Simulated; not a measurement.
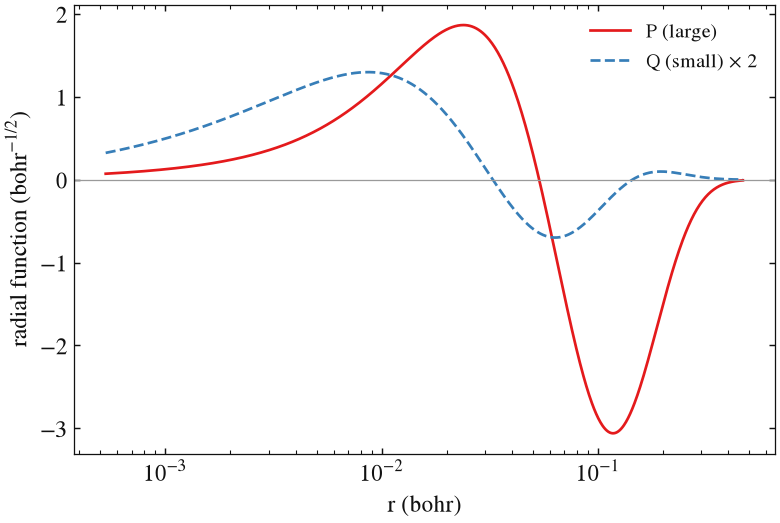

Am⁷³⁺ (Z = 95, 22 electrons) in the configuration [Ar] 3d4 (3d3/2: 4). All numbers are computed, not measured: Dirac Kohn-Sham, LDA (Slater exchange, VWN5 correlation), spin-unpolarised, spherical densities, finite nucleus (the in-house radial solver).

The plot shows the large and small radial components of the 3p1/2 spinor.

Question: Read the plot.

Answer: The spinor has κ = 1: the large component has l = 1 and 1 radial node (r = 0.0535 bohr), the small one has l = 0. The small component carries 1.2 % of the norm; ⟨r⟩ = 0.125 bohr and the eigenvalue is −10.88 keV.

Time and hardware: the run behind this took 0.07 s (wall time) on one thread (processor not recorded).
